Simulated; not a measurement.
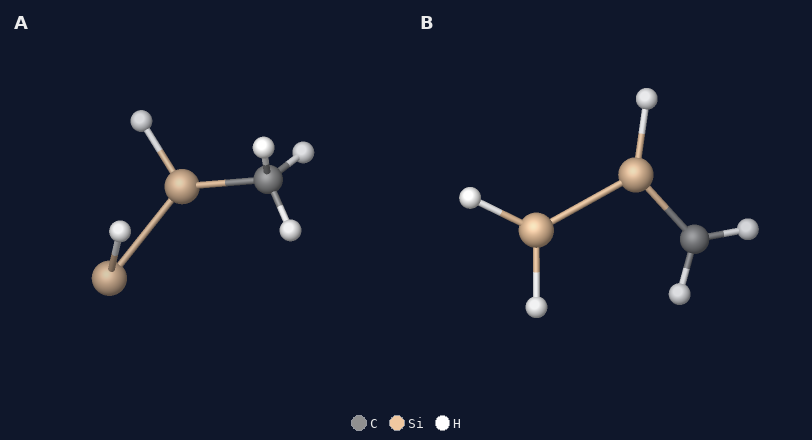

2 stationary structures of one formula. The species has charge +1 and is a spin singlet. Geometries: PBE0-D4/def2-TZVP. Electronic energies: ωB97M-V/def2-TZVPP, without zero-point energy. No frequency run is at hand to confirm each as a minimum. Each is one conformer, not always the lowest.

Rank them by energy, lowest first.

A is lowest (C1); B lies 0.860 eV above it.

The wB97M-V/def2-TZVPP run behind this (8 atoms in its input) took 8.5 s on 2 threads of Arm Neoverse V1. The host was shared, and the program was a development build.
